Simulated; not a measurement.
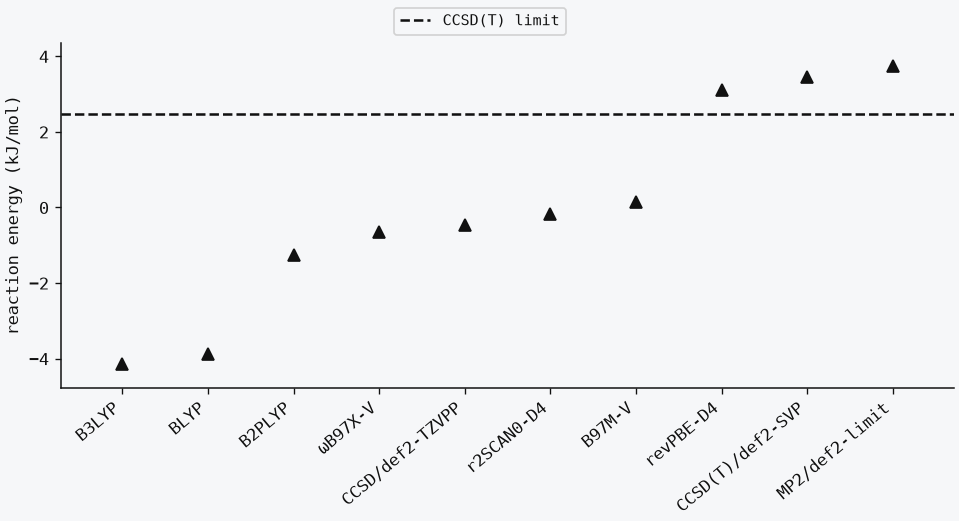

Electronic reaction energy of GeH₄S₂O ([OH][GeH2][S]S) + H₂S (S) → GeH₄SO ([OH][GeH2][SH]) + H₂S₂ (SS) (SMILES in brackets) at several levels (functionals in def2-TZVPP unless a basis is named), isolated molecules at PBE0-D4 triple-zeta geometries, minima by their frequencies, no zero-point or thermal terms. The line is frozen-core CCSD(T) at the basis limit (MP2 extrapolated from triple and quadruple zeta, plus CCSD(T) less MP2 in a smaller set). B2PLYP holds a correlation term that converges slowly with the basis, so part of the distance to the limit is basis error. No dispersion term is added to B3LYP, BLYP and B2PLYP. The distance of CCSD/def2-TZVPP and CCSD(T)/def2-SVP to the limit includes basis error.

### What range do the values span, the line included?

From −4.2 kJ/mol (B3LYP) to 3.7 kJ/mol (MP2/def2-limit).

### What do zero-point energy and temperature add?

Zero-point change 3.5 kJ/mol; at 298.15 K and 1 bar the CCSD(T) limit plus thermal terms gives an enthalpy of reaction of 3.4 and a free energy of 2.5 kJ/mol (harmonic PBE0-D4 modes, ideal gas).

Known limits of this run: no scalar relativity up to krypton; outer-core shells are correlated without core-valence functions, which makes the correlated values less sure; one conformer of each flexible molecule.
